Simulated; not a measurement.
**MnS (Fm-3m): from the cell to its phonons**

Task: relax MnS (Fm-3m), then find its harmonic phonons.

Program: an electronic-structure code. Level of theory: DFT PBEsol, scalar-relativistic, plane waves, PAW; PAW set soft_1. Results are calculated unless marked as measured.

The database entry behind the starting cell differs from later determinations by our own check (an axis about 0.2 % short against later determinations), so it need not match the best structure at ambient conditions.

## (1) Starting point

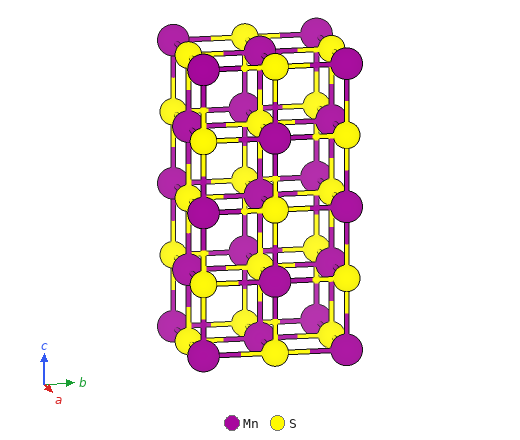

The starting structure, seen slightly off an axis (manganese purple, sulfur yellow). 1×1×2 cells are drawn. This picture shows the conventional cell, with its axes. Some periodic images of atoms are drawn too.

As a file:

```cif
data_structure
_symmetry_space_group_name_H-M 'Fm-3m'
_symmetry_Int_Tables_number 225
_cell_length_a 5.2090
_cell_length_b 5.2090
_cell_length_c 5.2090
_cell_angle_alpha 90.000
_cell_angle_beta 90.000
_cell_angle_gamma 90.000
_cell_volume 141.34
loop_
_atom_site_label
_atom_site_type_symbol
_atom_site_symmetry_multiplicity
_atom_site_Wyckoff_symbol
_atom_site_fract_x
_atom_site_fract_y
_atom_site_fract_z
_atom_site_occupancy
Mn1 Mn 4 a 0.00000 0.00000 0.00000 1
S1 S 4 b 0.50000 0.00000 0.00000 1
```

## (2) A magnetic order at the starting cell, 2 atoms

Phonons depend on the magnetic state, so simple orders are compared first, at the starting cell. This run starts ferromagnetic.

input.yaml reads:

```yaml
crystal:
  lattice:
    - [0.0, 2.6045, 2.6045]
    - [2.6045, 0.0, 2.6045]
    - [2.6045, 2.6045, 0.0]
  atoms:
    - { symbol: Mn, position: [0.0, 0.0, 0.0], spin: 4.0 }
    - { symbol: S, position: [0.5, 0.5, 0.5] }
kpoints:
  mp_grid: { grid: [10, 10, 10] }
hamiltonian:
  xc: pbesol
  pseudopotentials: { kind: paw, paw: { folder: soft_1 }, xc_functional: pbe }
scf:
  occupations: { method: gaussian, width: 0.05 }
  max_iter: 100
output:
  forces: true
  stress: true
  eigenvalues: true
  populations: true
magnetization:
  spin_polarized: true
```

On the command line:

```console
> dft run input.yaml --threads 4 --pin off --max-ram 10240MiB --backend cpu --events-out ev --progress --plain --runs-dir out
```

Numbers of over 12 decimals in the logs are rounded to 6 here.

The log of the run:

```text
Engine: dft, aarch64-unknown-linux-gnu
Pseudopotentials: kind: paw
Pseudopotential: Mn, paw, valence charge 15, recommended cutoff 420 eV (normal), soft_1/Mn.paw
Pseudopotential: S, paw, valence charge 6, recommended cutoff 420 eV (normal), soft_1/S.paw
Functional definition: PBEsol
  exchange = pbesol_x
  correlation = pbesol_c
[...]
k-point 2 ↑: bands = [... 7 lower, 6.0851, 6.9880, 6.9880, 7.5516, 9.2880, 9.2880, 13.4223, 16.9523, ... 2 higher]
  k-point 46 ↓: bands = [... 7 lower, 6.0995, 10.7936, 11.3335, 11.4029, 11.6779, 11.6816, 15.1529, 17.5335, ... 2 higher]
--- Löwdin populations: 2 sites ---
  site symbol       q [e]    m [muB]
     0     Mn     14.0034     4.4582
     1      S      6.8321     0.2207
  spilling = 0.007836 (of n_electrons = 21.000000)
[key lines of the parts left out:]
SCF converged after 11 iterations
Magnetization: 4.7197 μB (12.8598 up, 8.1402 down)
Free energy (F): -4754.402411 eV
Fermi energy:    10.130654 eV
P = ⅓ Tr σ = -6.8749 GPa (-68.749 kbar)
```

Wall time 1.7 s (4 threads of Arm Neoverse V1, shared host); peak memory 0.32 GiB.

This step gave:

* magnetization: 4.720 μB
* absolute magnetization: 4.720 μB
* site moments: 4.201, 0.1518 μB
* pressure: -6.875 GPa
* volume per atom: 17.67 Å³
* gap on the k-mesh: 0 eV

The cell carries a net spin moment of 4.72 μB and an absolute one of 4.72 μB.

## (3) A magnetic order at the starting cell, 4 atoms

Phonons depend on the magnetic state, so simple orders are compared first, at the starting cell. This run starts antiferromagnetic, q = (0.5, 0.5, 0.5).

System of this step: MnS (Fm-3m). Symmetry: Fm-3m, No. 225, cubic system. Conventional cell: a = 5.209 Å, b = 5.209 Å, c = 5.209 Å, α = 90.00°, β = 90.00°, γ = 90.00°. Mn has 6 S at 2.60 Å nearest. S has 6 Mn at 2.60 Å nearest. Farther neighbours and most contacts between anions are not listed.

input.yaml, the sections that differ from step 2:

```yaml
crystal:
  lattice:
    - [2.6045, 0.0, -2.6045]
    - [2.6045, -2.6045, 0.0]
    - [-2.6045, -2.6045, -5.209]
  atoms:
    - { symbol: Mn, position: [0.0, 0.5, 0.5], spin: -4.0 }
    - { symbol: Mn, position: [0.0, 0.0, 0.0], spin: 4.0 }
    - { symbol: S, position: [0.5, 0.25, 0.75] }
    - { symbol: S, position: [0.5, 0.75, 0.25] }
# kpoints, hamiltonian, scf, output, magnetization: as in step 2
```

The log of the run:

```text
[...]
Crystal: 4 atoms, lattice volume = 70.670 Å³
Basis set: ecut = 420 eV, 1401 PW (Γ), exchange–correlation on 50×50×90 points (8 copies of the dense FFT grid, shifted against one another)
Bands: 30, of which v1, the nominal top of the filled ones, is band 21 counted from 1 (20 counted from 0)
Symmetry: 12 space group operations
[...]
k-point 115 ↓: bands = [... 17 lower, 7.6365, 7.6491, 8.8136, 9.0606, 11.1549, 11.2181, 11.5835, 11.7852, ... 5 higher]
--- Löwdin populations: 4 sites ---
  site symbol       q [e]    m [muB]
     0     Mn     14.0120    -4.3991
     1     Mn     14.0120     4.3991
     2      S      6.8402     0.0000
     3      S      6.8402     0.0000
  spilling = 0.007037 (of n_electrons = 42.000000)
[key lines of the parts left out:]
SCF converged after 10 iterations
Magnetization: 0.0000 μB (21.0000 up, 21.0000 down)
Free energy (F): -9509.048654 eV
Fermi energy:    10.152480 eV
P = ⅓ Tr σ = -7.2360 GPa (-72.360 kbar)
```

The job ended after 9.9 s (4 threads; peak memory 0.64 GiB).

At this level the gap is 0.76 eV on the k-mesh of the self-consistent run, which can miss the band edges. The cell carries a net spin moment of 0.00 μB and an absolute one of 8.87 μB, so the moments cancel.

## (4) A magnetic order at the starting cell, 4 atoms (run 2)

Phonons depend on the magnetic state, so simple orders are compared first, at the starting cell. This run starts antiferromagnetic, q = (0.5, 0.5, 0).

input.yaml, the sections that differ from step 3:

```yaml
crystal:
  lattice:
    - [2.6045, -2.6045, 0.0]
    - [-2.6045, -2.6045, 0.0]
    - [0.0, 0.0, -5.209]
  atoms:
    - { symbol: Mn, position: [0.5, 0.5, 0.5], spin: -4.0 }
    - { symbol: Mn, position: [0.0, 0.0, 0.0], spin: 4.0 }
    - { symbol: S, position: [0.5, 0.5, 0.0] }
    - { symbol: S, position: [0.0, 0.0, 0.5] }
kpoints:
  mp_grid: { grid: [8, 8, 6] }
# hamiltonian, scf, output, magnetization: as in step 3
```

The log of the run:

```text
[...]
Crystal: 4 atoms, lattice volume = 70.670 Å³
Basis set: ecut = 420 eV, 1393 PW (Γ), exchange–correlation on 50×50×72 points (8 copies of the dense FFT grid, shifted against one another)
Bands: 30, of which v1, the nominal top of the filled ones, is band 21 counted from 1 (20 counted from 0)
Symmetry: 16 space group operations
[...]
k-point 59 ↓: bands = [... 17 lower, 7.5697, 7.5697, 7.7999, 8.1221, 11.1181, 11.1181, 11.2988, 11.6557, ... 5 higher]
--- Löwdin populations: 4 sites ---
  site symbol       q [e]    m [muB]
     0     Mn     14.0061    -4.4325
     1     Mn     14.0061     4.4325
     2      S      6.8344     0.0816
     3      S      6.8344    -0.0816
  spilling = 0.007595 (of n_electrons = 42.000000)
[key lines of the parts left out:]
SCF converged after 10 iterations
Magnetization: -0.0000 μB (21.0000 up, 21.0000 down)
Free energy (F): -9508.864363 eV
Fermi energy:    10.332912 eV
P = ⅓ Tr σ = -7.2571 GPa (-72.571 kbar)
```

Elapsed: 5.3 s, on 4 threads; peak memory 0.51 GiB; 20 s of CPU time.

The cell carries a net spin moment of 0.00 μB and an absolute one of 9.09 μB, so the moments cancel.

## (5) The orders compared

An antiferromagnetic start is carried into the relaxation if it ends more than 3 meV per atom below the ferromagnetic start.

This step gave:

```yaml
start_carried_on: antiferromagnetic, q = (0.5, 0.5, 0.5)
```

Orders, by row:

| starting order | atoms | energy from the first start (meV/atom) | largest moment (μB) | gap on mesh (eV) | net moment of the cell (μB) | order kept |
| --- | --- | --- | --- | --- | --- | --- |
| ferromagnetic | 2 | 0 | 4.2 | 0 | 4.72 | yes |
| antiferromagnetic, q = (0.5, 0.5, 0.5) | 4 | -61.2 | 4.14 | 0.76 | 0 | yes |
| antiferromagnetic, q = (0.5, 0.5, 0) | 4 | -15 | 4.17 | 0 | 0 | yes |

The start carried on is the antiferromagnetic, q = (0.5, 0.5, 0.5) one.

## (6) Relaxation, k-mesh 10×10×10

Harmonic phonons are second derivatives at a point where the forces vanish, and they are wanted at zero stress, so atoms and cell are relaxed first.

input.yaml, the sections that differ from step 4:

```yaml
crystal:
  lattice:
    - [2.6045, 0.0, -2.6045]
    - [2.6045, -2.6045, 0.0]
    - [-2.6045, -2.6045, -5.209]
  atoms:
    - { symbol: Mn, position: [0.0, 0.5, 0.5], spin: -4.56 }
    - { symbol: Mn, position: [0.0, 0.0, 0.0], spin: 4.56 }
    - { symbol: S, position: [0.5, 0.25, 0.75] }
    - { symbol: S, position: [0.5, 0.75, 0.25] }
kpoints:
  mp_grid: { grid: [10, 10, 10] }
scf:
  occupations: { method: gaussian, width: 0.02 }
relax:
  adjacent_minimum: "off"
  f_tol: 0.005
  max_steps: 80
  cell: { stress_tol: 0.05 }
# hamiltonian, output, magnetization: as in step 4
```

The log of the run:

```text
[...]
Crystal: 4 atoms, lattice volume = 70.670 Å³
Basis set: ecut = 420 eV, 1401 PW (Γ), exchange–correlation on 50×50×90 points (8 copies of the dense FFT grid, shifted against one another)
Bands: 31, of which v1, the nominal top of the filled ones, is band 21 counted from 1 (20 counted from 0)
Symmetry: 12 space group operations
[...]
k-points: 116 of 1000
[...]
Starting moments: Σ|m| = 9.12 μB on 2 of 4 sites
[...]
SCF iter   1: F=—  HF=-9508.679449 eV  |F-HF|=—  |Δ(HF+E_count)|=         —  Δρ=4.47e-2 (↑4.47e-2 ↓4.47e-2)  dr2=4.11e0  dr2_m=1.68e-1  M=0.000 μB ∫|m|=8.877 μB  β_m=0.30  ethr=3.10e-3  ⟨swp⟩=6.0  Hψ=31108  notcnv=0
[...]
SCF iter  12: F=-9509.048654 eV  HF=-9509.048654 eV  |F-HF|=1.82e-10  |Δ(HF+E_count)|=   4.71e-9  Δρ=3.70e-7 (↑3.11e-7 ↓3.70e-7)  dr2=2.78e-10  dr2_m=7.35e-12  M=0.000 μB ∫|m|=8.867 μB  ethr=9.92e-12  ⟨swp⟩=7.9  Hψ=34054  notcnv=0
SCF 1 converged in 12 iterations: F = -9509.048654 eV  dr2 = 2.78e-10
[...]
relax step   1: F+E_penalty+E_count = -9509.04865375 eV  Δ(F+E_penalty+E_count) = +0.000e0 eV  max|allowed force component| = 1.275e-6 eV/Å  Δτ_max = 0.0000 Å  P = -7.236 GPa  Ω = 70.670 Å³  (12 SCF iters, dr2 threshold 1.00e-7 eV, accepted)
Crystal: 4 atoms, lattice volume = 64.904 Å³
Basis set: ecut = 420 eV, 1249 PW (Γ), exchange–correlation on 50×50×90 points (8 copies of the dense FFT grid, shifted against one another)
[...]
Starting moments: Σ|m| = 9.12 μB on 2 of 4 sites; this step starts from the density that it was given
[...]
iter 1 solved again at ethr=5.63e-5 eV; its pass at ethr=3.10e-3 eV (dr2=2.37e-2 eV) is discarded
[...]
SCF iter   8: F=-9509.217151 eV  HF=-9509.217151 eV  |F-HF|=2.53e-7  |Δ(HF+E_count)|=   4.45e-8  Δρ=1.10e-5 (↑9.27e-6 ↓1.10e-5)  dr2=2.61e-7  dr2_m=2.75e-9  M=0.000 μB ∫|m|=8.604 μB  ethr=7.12e-10  ⟨swp⟩=2.7  Hψ=24837  notcnv=0
SCF 2 converged in 8 iterations: F = -9509.217151 eV  dr2 = 2.61e-7
[...]
relax step   2: F+E_penalty+E_count = -9509.21715079 eV  Δ(F+E_penalty+E_count) = -1.685e-1 eV  max|allowed force component| = 3.890e-5 eV/Å  Δτ_max = 0.0000 Å  P = -1.496 GPa  Ω = 64.904 Å³  energy of the carried Pulay correction = +3.187e-3 eV  (8 SCF iters, dr2 threshold 4.00e-7 eV, accepted)
Crystal: 4 atoms, lattice volume = 63.555 Å³
Basis set: ecut = 420 eV, 1225 PW (Γ), exchange–correlation on 50×50×90 points (8 copies of the dense FFT grid, shifted against one another)
[...]
SCF iter   8: F=-9509.223430 eV  HF=-9509.223430 eV  |F-HF|=3.14e-8  |Δ(HF+E_count)|=   7.60e-8  Δρ=3.61e-6 (↑3.41e-6 ↓3.61e-6)  dr2=3.04e-8  dr2_m=5.50e-10  M=0.000 μB ∫|m|=8.528 μB  ethr=6.81e-10  ⟨swp⟩=2.8  Hψ=23554  notcnv=0
SCF 3 converged in 8 iterations: F = -9509.223430 eV  dr2 = 3.04e-8
[...]
relax step   3: F+E_penalty+E_count = -9509.22342955 eV  Δ(F+E_penalty+E_count) = -6.279e-3 eV  max|allowed force component| = 7.901e-5 eV/Å  Δτ_max = 0.0000 Å  P = +0.219 GPa  Ω = 63.555 Å³  energy of the carried Pulay correction = +3.973e-3 eV  (8 SCF iters, dr2 threshold 4.00e-7 eV, accepted)
[...]
relax step   4: F+E_penalty+E_count = -9509.22344551 eV  Δ(F+E_penalty+E_count) = -1.596e-5 eV  max|allowed force component| = 1.027e-5 eV/Å  Δτ_max = 0.0000 Å  P = +0.001 GPa  Ω = 63.720 Å³  energy of the carried Pulay correction = +3.876e-3 eV  (6 SCF iters, dr2 threshold 1.20e-7 eV, accepted)
Basis set: ecut = 420 eV, 1225 PW (Γ), exchange–correlation on 48×48×90 points (8 copies of the dense FFT grid, shifted against one another)
[...]
SCF iter   9: F=-9509.219198 eV  HF=-9509.219198 eV  |F-HF|=1.64e-11  |Δ(HF+E_count)|=  2.55e-11  Δρ=8.68e-8 (↑8.55e-8 ↓8.68e-8)  dr2=1.62e-11  dr2_m=3.82e-13  M=0.000 μB ∫|m|=8.537 μB  ethr=1.00e-12  ⟨swp⟩=3.5  Hψ=23145  notcnv=0
SCF 5 converged in 9 iterations: F = -9509.219198 eV  dr2 = 1.62e-11
relax step   5: F+E_penalty+E_count = -9509.21919837 eV  Δ(F+E_penalty+E_count) = +4.247e-3 eV  max|allowed force component| = 1.275e-5 eV/Å  Δτ_max = 0.0000 Å  P = +0.016 GPa  Ω = 63.720 Å³  stress off target by 1.92e-2 GPa  SCF on the basis re-selected at this cell (its energy is not comparable with the rows above)  (9 SCF iters)
basis re-selected at this cell: Δ(F+E_penalty+E_count) = +4.247e-3 eV, ΔP = +0.015 GPa vs the last step (what re-selecting the basis moved, of the pressure what is left beyond the Pulay correction that the steps carried, after the strain that the cell walked since its last selection, with what the two solves' SCF thresholds leave and, on support functions, any second-order correction that the steps lacked; it is no measure of the basis error at this ecutwfc). The dense FFT grid was sized anew with the basis: this SCF ran on 24×24×45 points, the steps before it on 25×25×45, so part of this shift can come from that change (see relax.cell in the input reference). [rest of the remark cut]
SCF converged after 9 iterations
Magnetization: 0.0000 μB (21.0000 up, 21.0000 down)
Absolute magnetization: 8.5423 μB (∫|ρ↑−ρ↓|, with the PAW one-centre terms)
[...]
Per-site moments (μB) at R_I (Å): [(-3.954991, 1.037950), (3.954988, 1.037949), (2.8818084194241797e-7, 1.037949), (2.881808417600574e-7, 1.037949)]
Free energy (F): -9509.219198 eV
[...]
Internal energy: -9509.219198 eV  (E = F + TS)
E sigma→0 (E₀):  -9509.219198 eV
Fermi energy:    11.734794 eV
[...]
--- Forces (eV/Å), atoms counted from 1 ---
  atom   1  Mn     0.00000000     0.00000000     0.00000000
  atom   2  Mn     0.00000000     0.00000000    -0.00000000
  atom   3  S      0.00001275     0.00001275     0.00001275
  atom   4  S     -0.00001275    -0.00001275    -0.00001275
  max |Σ_I F_I| component: 1.69e-21 eV/Å
--- Stress (GPa, compression-positive) ---
        0.015984      -0.003173      -0.003173
       -0.003173       0.015984      -0.003173
       -0.003173      -0.003173       0.015984
  P = ⅓ Tr σ = 0.0160 GPa (0.160 kbar)
--- Band table (eV; the first three rows and the last of 232) ---
  k-point 0 ↑: bands = [... 17 lower, 9.8990, 10.0115, 10.0591, 10.0591, 12.4549, 12.4549, 12.6339, 14.3917, ... 6 higher]
  k-point 1 ↑: bands = [... 17 lower, 9.5639, 9.8622, 10.4080, 10.4080, 12.4445, 12.4445, 12.6158, 14.3246, ... 6 higher]
  k-point 2 ↑: bands = [... 17 lower, 9.1951, 9.5806, 10.8159, 10.8159, 12.4169, 12.4169, 12.5581, 14.1537, ... 6 higher]
  k-point 115 ↓: bands = [... 17 lower, 9.2800, 9.3134, 10.5713, 10.8519, 12.6767, 12.6834, 13.1230, 13.3968, ... 6 higher]
--- Relaxed structure (4 steps of the walk, 4 accepted, 1 SCFs on fresh bases) ---
  F+E_penalty+E_count = -9509.21919837 eV   max|allowed force component| = 1.275e-5 eV/Å   (the final SCF, on the basis selected at the relaxed cell)
  cell:  # Å, volume = 63.7203 Å³
    - [2.525969, -8.673617379884035e-18, -2.525969]
    - [2.525969, -2.525969, 0.0]
    - [-2.486908, -2.486908, -5.012877]
  atoms:
    - { symbol: Mn, position: [1.1102230246251565e-16, 0.500000, 0.500000] }
    - { symbol: Mn, position: [0, 0, 0] }
    - { symbol: S, position: [0.500000, 0.250000, 0.750000] }
    - { symbol: S, position: [0.500000, 0.750000, 0.250000] }
--- Löwdin populations: 4 sites ---
  site symbol       q [e]    m [muB]
     0     Mn     14.0695    -4.2365
     1     Mn     14.0695     4.2365
     2      S      6.7707     0.0000
     3      S      6.7707     0.0000
  spilling = 0.007611 (of n_electrons = 42.000000)
```

Wall time 42 s (4 threads); peak memory 0.67 GiB; 2.7 min of CPU time.

Relaxation path:

| step | energy less that of the first step (eV) | largest force component (eV/Å) | pressure (GPa) | volume (Å³) |
| --- | --- | --- | --- | --- |
| 1 | 0.0000 | 0.0000 | -7.24 | 70.67 |
| 2 | -0.1685 | 0.0000 | -1.50 | 64.90 |
| 3 | -0.1748 | 0.0001 | 0.22 | 63.56 |
| 4 | -0.1748 | 0.0000 | 0.00 | 63.72 |
| 5* | -0.1705 | 0.0000 | 0.02 | 63.72 |

Relaxation steps marked * repeat the geometry before them on a plane-wave basis chosen anew for their cell, so energy and pressure can jump there.

Forces are held to the 12 operations that the run works with; a distortion that breaks them can't arise in this run.

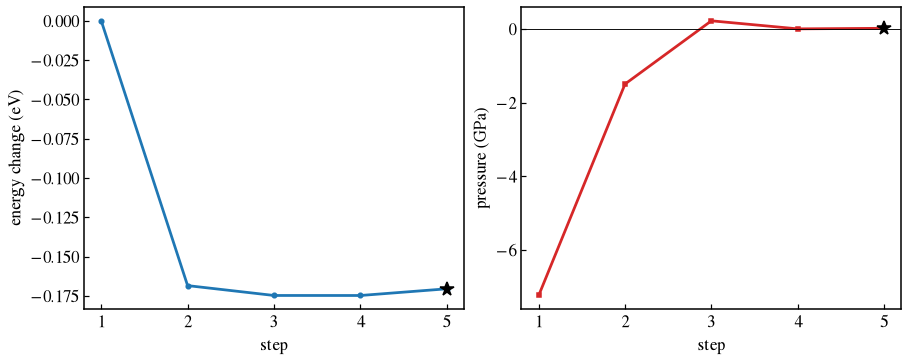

Energy and pressure along the relaxation. Stars mark steps on a basis chosen anew.

| cell as run | before | after | change |
| --- | --- | --- | --- |
| a (Å) | 3.683 | 3.572 | -3.0 % |
| b (Å) | 3.683 | 3.572 | -3.0 % |
| c (Å) | 6.380 | 6.124 | -4.0 % |
| β (°) | 73.22 | 73.04 | -0.2 % |
| volume (Å³/atom) | 17.67 | 15.93 | -9.8 % |

Final coordinates:

```xyz
4
Lattice="2.5260 0.0000 -2.5260 2.5260 -2.5260 0.0000 -2.4869 -2.4869 -5.0129" Properties=species:S:1:pos:R:3 pbc="T T T"
Mn    0.0195   -2.5064   -2.5064
Mn    0.0000    0.0000    0.0000
S     0.0293   -2.4967   -5.0226
S     2.5357   -2.5162   -2.5162
```

Numbers from this step:

```yaml
absolute_magnetization: 8.542 μB
site_moments: -3.955, 3.955, 2.88e-7, 2.88e-7 μB
pressure: 0.01598 GPa
gap_on_the_k_mesh: 0.3414 eV
volume_per_atom: 15.93 Å³
gap_by_spin: 0.3414, 0.3414 eV
direct_gap_on_mesh: 0.7688 eV
```

In this step the volume went from 17.67 to 15.93 Å³/atom.

## (7) Bringing the structure to rest, k-mesh 12×12×12

The relaxation is repeated from its end, on the mesh and smearing that suit the cell and gap now reached.

input.yaml, the sections that differ from step 6:

```yaml
crystal:
  lattice:
    - [2.525969116, 0.0, -2.525969116]
    - [2.525969116, -2.525969116, 0.0]
    - [-2.4869080915, -2.4869080915, -5.0128772075]
  atoms:
    - { symbol: Mn, position: [0.0, 0.5, 0.5], spin: -4.35 }
    - { symbol: Mn, position: [0.0, 0.0, 0.0], spin: 4.35 }
    - { symbol: S, position: [0.4999997441, 0.2500001279, 0.7500003838] }
    - { symbol: S, position: [0.5000002559, 0.7499998721, 0.2499996162] }
kpoints:
  mp_grid: { grid: [12, 12, 12] }
output:
  forces: true
  stress: true
  eigenvalues: true
  populations: true
  write_density: true
  write_potential: true
  elf: true
  volumetric_format: npy
# hamiltonian, scf, magnetization, relax: as in step 6
```

The log of the run:

```text
[...]
Crystal: 4 atoms, lattice volume = 63.720 Å³
Basis set: ecut = 420 eV, 1225 PW (Γ), exchange–correlation on 48×48×90 points (8 copies of the dense FFT grid, shifted against one another)
Bands: 31, of which v1, the nominal top of the filled ones, is band 21 counted from 1 (20 counted from 0)
Symmetry: 12 space group operations
[...]
- { symbol: Mn, position: [0.0, 0.0, -0.0] }
    - { symbol: S, position: [0.500000, 0.250000, 0.750000] }
    - { symbol: S, position: [0.500000, 0.750000, 0.2499996162] }
--- Löwdin populations: 4 sites ---
  site symbol       q [e]    m [muB]
     0     Mn     14.0696    -4.2363
     1     Mn     14.0696     4.2363
     2      S      6.7706     0.0000
     3      S      6.7706     0.0000
  spilling = 0.007611 (of n_electrons = 42.000000)
[key lines of the parts left out:]
SCF converged after 4 iterations
Magnetization: 0.0000 μB (21.0000 up, 21.0000 down)
Free energy (F): -9509.219467 eV
Fermi energy:    11.734761 eV
P = ⅓ Tr σ = 0.0111 GPa (0.111 kbar)
```

Elapsed: 27 s, on 4 threads; peak memory 0.82 GiB.

Little changed from the start: no atom moved by 0.005 Å and no cell edge by 0.1 %.

This step gave:

* site moments: -3.955, 3.955, 2.25e-7, 2.25e-7 μB
* pressure: 0.01113 GPa
* direct gap on mesh: 0.7689 eV

In this step the volume went from 15.93 to 15.93 Å³/atom.

(Part 1 of 2 ends here.)

[Logs are printed without paths, hosts, clocks, repeated set-up lines and the standing remarks that a program may print on its own settings, such as how far it seeks lower states.]

[Hosts, paths, dates, database ids (printed as entryN), source tags and the programs' standing remarks are cut or masked in the printed files.]
